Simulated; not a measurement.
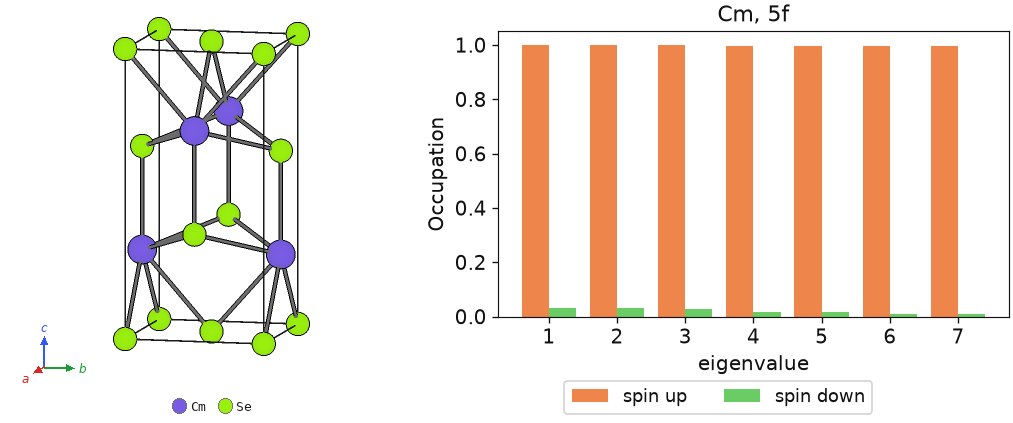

Eigenvalues of the local occupation matrix of the f shell (Löwdin-orthogonalised atomic projectors). The structure is drawn too. System: CmSe₂, space group P4/nmm, 6 atoms in the cell, UAs2 type. Level of theory: DFT PBE+U, scalar-relativistic, plane waves, PAW, Ueff = 2 eV on Cm f, spin-polarised, 4×4×2 k mesh.

Counting eigenvalues over 0.6 as filled, Cm has 7 filled f states (f⁷), 7 up and 0 down; the eigenvalues sum to 7.1. The small eigenvalues come from mixing with neighbours' orbitals.

The run may have settled in a state above the lowest, so this need not be the ground state. The k mesh is coarse for this system. Spin-orbit coupling is left out, which matters for Cm.

The PBE+U single point behind this (6 atoms in its input) took 9.5 s (wall time) on 4 threads of Arm Neoverse V2, with a peak memory of 0.71 GiB. The host was shared with other jobs. The program was a development build.
